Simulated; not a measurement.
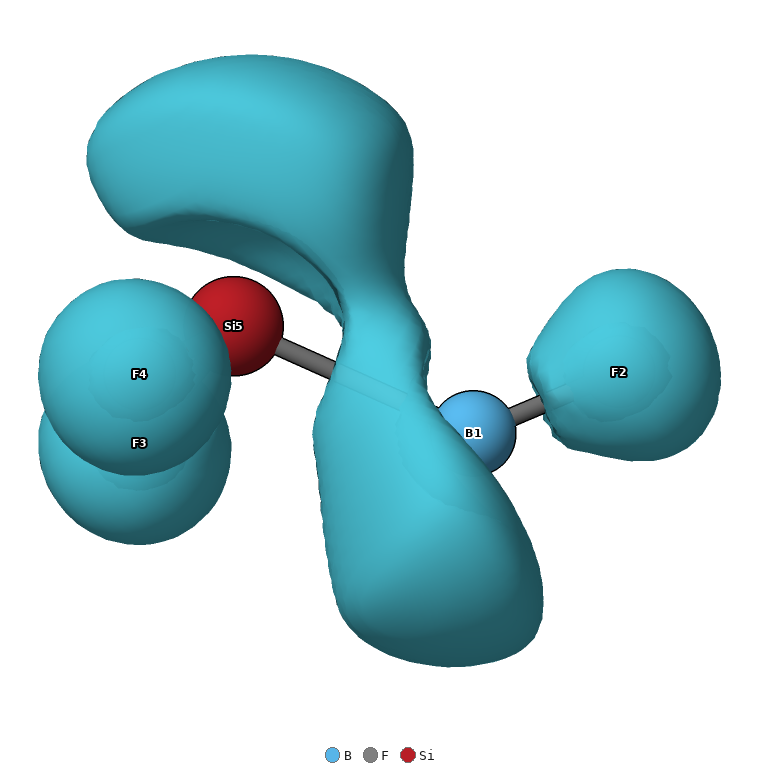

BF3Si (SMILES FB=[Si](F)F). Isosurface of the electron localisation function at 0.75 (cyan), seen from one side. Core shells and regions of very low density are left out.

Geometry: PBE-D3(BJ)/def2-SVP.

Computed with isolated molecule in a Gaussian basis; Kohn-Sham density functional theory, functional PBE0.

```xyz
5

B    -0.7848   -0.8620   -1.3083
F    -1.1874   -1.7490   -2.1444
F     0.4264    1.8715   -1.1227
F     1.6042    0.0293    0.2635
Si    0.9802    0.3241   -1.2320
```

Where are the electrons localised?

Answer. The surface consists of one region on F in which the atom's valence shell and bonds are merged, two regions wrapped around F (its lone pairs, merged into a ring or cap) and one joined region spread over several atoms (B, Si), in which their bonds and any lone pairs are merged.

Values along some short contacts:
B–F (1.28 Å): the ELF peaks at about 0.85 between the atoms: a short, strongly polar bond. Si–F (1.65 Å): the ELF peaks at about 0.85 in the valence shell of F, 0.7 Å from its nucleus, and is about 0.50 at the midpoint.

Time and hardware: the run behind this (5 atoms in its input) took 4.5 s of wall time on one thread of Intel Xeon 6975P-C (Granite Rapids). Launch command: `dft run input.yaml --threads 1 --pin off --max-ram 2610MiB --events-out events.jsonl --progress --plain --runs-dir runs`. The host was shared, so the time is rough. The program was a development build.
